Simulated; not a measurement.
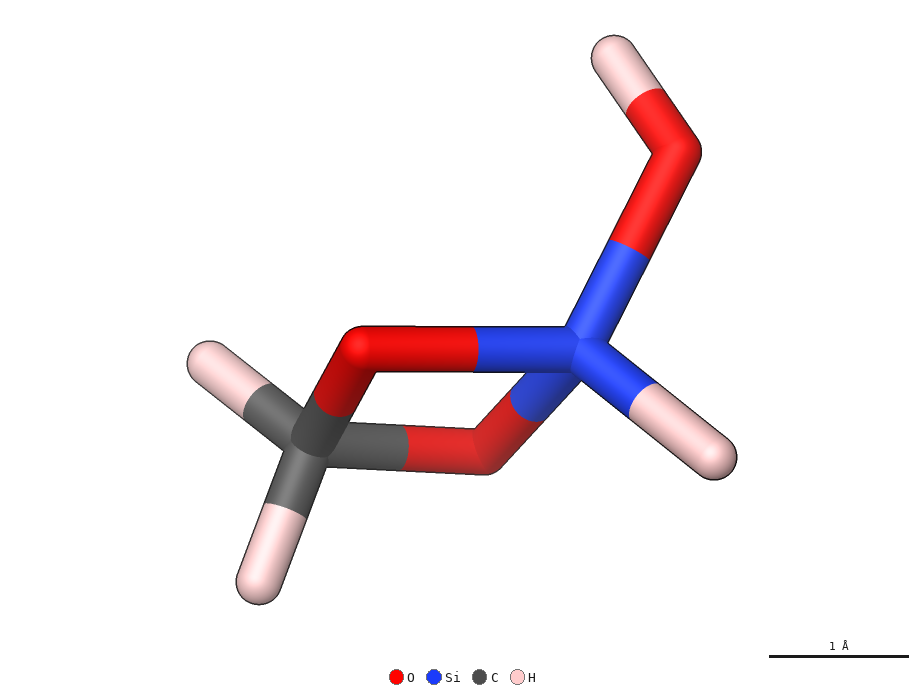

The structure as it stands in the input.

The calculation was set up as follows.

```yaml
crystal:
  periodic: [false, false, false]
  atoms:
    - {symbol: O, position_ang: [1.147612, -1.571389, 0.887848]}
    - {symbol: Si, position_ang: [-0.132921, -0.848714, 0.209934]}
    - {symbol: O, position_ang: [-0.591318, 0.637147, 0.803086]}
    - {symbol: C, position_ang: [-0.357300, 1.174506, -0.498672]}
    - {symbol: O, position_ang: [0.113868, 0.017455, -1.189562]}
    - {symbol: H, position_ang: [1.951045, -1.062276, 1.013844]}
    - {symbol: H, position_ang: [-1.162957, -1.896740, 0.171337]}
    - {symbol: H, position_ang: [0.406213, 1.958369, -0.472243]}
    - {symbol: H, position_ang: [-1.285842, 1.545242, -0.942573]}
basis:
  gaussian: {orbitals: "6-31G*"}
hamiltonian: {xc: {name: revPBE}, dispersion: d3bjatm}
md: {timestep: 2 fs, n_steps: 30, ensemble: nve, temperature: 1000, initial_velocities: maxwell_boltzmann, seed: 773}
```

Command:

```sh
dft run in.yaml --threads 2 --pin off --events-out ev --progress --plain --max-ram 4352MiB
```

Result (its end):

```
mean field -15117.76781314 eV, -555.5677199419 hartree, gradient 1.8e-5 eV, S^2 0.000000; 1 other end points of the search recorded, 0 dependent functions left out
the calculation of the forces begins
reference -15117.76785140 eV, -555.5677213477 hartree; 24, 24 occupied and 63, 63 virtual orbitals, 954 factors
md step    30: t =    60.00 fs  T =   346.9 K  F+E_penalty+E_count = -15118.18619416 eV  E_kin = 0.313837 eV  conserved = -15117.87235688 eV  (28 SCF iters, 5 dispersion substeps)
Total energy: -15118.18623241 eV, -555.5830965664 hartree
Atom 0 at     1.165721    -1.642237     1.016458 Å, force    -1.626284     1.502616    -0.866540 eV/Å
Atom 1 at    -0.126080    -0.844131     0.110342 Å, force     1.880357    -2.231322     2.826282 eV/Å
Atom 2 at    -0.456202     0.717568     0.920234 Å, force     0.022052    -2.174397    -1.853847 eV/Å
Atom 3 at    -0.448165     1.156437    -0.502227 Å, force     0.814495     0.951983     0.696371 eV/Å
Atom 4 at     0.052062     0.027291    -1.273633 Å, force    -0.011504     1.102480    -0.305754 eV/Å
Atom 5 at     1.470669    -0.953195     1.651272 Å, force     0.262636    -0.191608    -0.091163 eV/Å
Atom 6 at    -0.889270    -2.079985    -0.291910 Å, force    -0.394479     0.379695     0.408278 eV/Å
Atom 7 at     0.242889     2.016758    -0.568691 Å, force    -0.267828     0.057036    -0.261848 eV/Å
Atom 8 at    -1.474720     1.340590    -0.769386 Å, force    -0.679446     0.603518    -0.551779 eV/Å
Dipole moment:    -0.137373     0.301514     0.043808 e Å
```

Self-consistency was reached.

Timing: a run of the calculation behind this (9 atoms in its input) took 80 s (wall time) on 2 threads of Intel Xeon Platinum 8259CL. The host was shared with other jobs. The program was a development build.
